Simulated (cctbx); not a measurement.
# What bonding does to the structure factors of Be₂B

Be₂B, cubic, space group Fm3̄m (No. 225), a = 4.582 Å. Static structure factors of the conventional cell, from a density by PBE in GPAW (a 550 eV cutoff and 9 × 9 × 9 k-points), are set against those of free spherical atoms at the same places. The geometry is the one relaxed with PBE. The right panel gives the relative changes of the structure factors for X-rays and for electrons, without the weakest reflections.

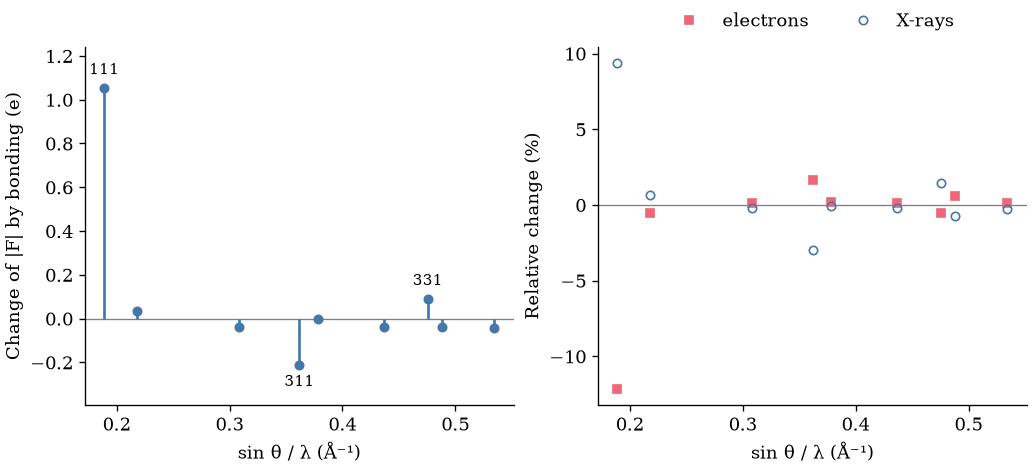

Among the reflections shown the largest change is on 111: |F| goes from 11.30 to 12.36 e, a change of +9.3 %. Past 0.36 Å⁻¹ no reflection shown changes by more than 0.21 e. The outer electrons, which bonding moves, are spread out in space, so they scatter to low angles; the compact cores rule the rest.

The run says nothing on whether this crystal structure is the stable one.

Unless a measurement is named, the values are calculated.

Wall times in the study that this comes from, which may hold more runs than are used here (Be2B), all on 1 thread of Intel Xeon at 2.80GHz (Skylake/Cascade Lake), shared host:

| program | run | level | atoms | k-mesh | cutoff | wall time |
| --- | --- | --- | --- | --- | --- | --- |
| GPAW | SCF and density | PBE | 3 | 9×9×9 | 550 eV | 17 s |
| cctbx | structure factors | – | – | – | – | 0.67 s |

Each time is that of one step. Some steps read the files of earlier runs, which need not all be listed here.
